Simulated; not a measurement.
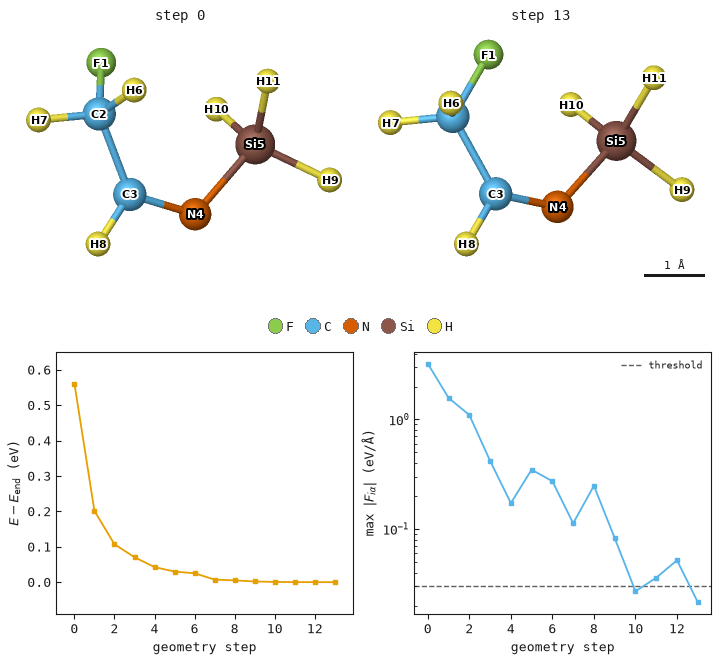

First and last geometry of a relaxation of C2H6FNSi (coarse preliminary run), with the history of the run. The picture is a ball-and-stick view, seen at a tilt.

The start comes from a force field.

The calculation used an electronic-structure code, RKS PBE-D4/def2-SVP.

Input
```yaml
crystal:
  periodic: [false, false, false]
  atoms:
    - {symbol: F, position_ang: [-0.975900, 0.560300, 1.360100]}
    - {symbol: C, position_ang: [-0.074700, -0.361100, 1.458500]}
    - {symbol: C, position_ang: [0.078700, -1.171300, 0.186600]}
    - {symbol: N, position_ang: [0.250000, -0.784600, -1.044000]}
    - {symbol: Si, position_ang: [0.015000, 0.861000, -1.516600]}
    - {symbol: H, position_ang: [0.878400, 0.125900, 1.731500]}
    - {symbol: H, position_ang: [-0.347800, -1.028400, 2.270600]}
    - {symbol: H, position_ang: [0.301500, -2.236200, 0.368800]}
    - {symbol: H, position_ang: [0.541500, 1.048600, -2.832500]}
    - {symbol: H, position_ang: [-1.415500, 1.246700, -1.422700]}
    - {symbol: H, position_ang: [0.814100, 1.682000, -0.539700]}
basis:
  gaussian: {orbitals: def2-SVP}
hamiltonian: {xc: pbe, dispersion: d4}
relax: {f_tol: 0.03, max_steps: 200}
```

Launched with:
```bash
dft run in.yaml --threads 4 --pin off --events-out ev --progress --plain --max-ram 10444MiB
```

Q: What do the curves and the structures tell?

A: It converged. H6 moves most after the best rigid fit: 0.82 Å. Largest moves by element: H 0.82 Å, F 0.58 Å, C 0.25 Å, N 0.20 Å, Si 0.09 Å. Near-neighbour distances that change, for instance: F1–C2 1.293 → 1.379 Å, Si5–H9 1.430 → 1.502 Å, N4–Si5 1.728 → 1.776 Å, C3–N4 1.301 → 1.269 Å. Bond angles that change, for instance: C3–N4–Si5 121.6° → 130.2°, N4–Si5–H11 105.6° → 112.0°, N4–C3–H8 114.6° → 119.6°. Among other motions, groups turn about C2–C3 by about 45°. The energy falls by 0.561 eV in 13 geometry steps. The largest force component goes from 3.2 to 0.022 eV/Å. The forces were under the threshold at step 10 (counted from 0), but the run went on from there.

```tsv
step	E − E(0), eV	largest force component, eV/Å
0	0.0000	3.2319
1	-0.3598	1.5757
2	-0.4542	1.0986
3	-0.4906	0.4192
4	-0.5188	0.1726
5	-0.5312	0.3483
6	-0.5361	0.2730
7	-0.5539	0.1129
8	-0.5562	0.2481
9	-0.5593	0.0827
10	-0.5605	0.0271
11	-0.5611	0.0359
12	-0.5611	0.0519
13	-0.5613	0.0216
```

Cost: the run behind this (11 atoms in its input) took 14 s of wall time on 4 threads of Arm Neoverse V2. The host was shared, so the time is rough. The program was a development build.
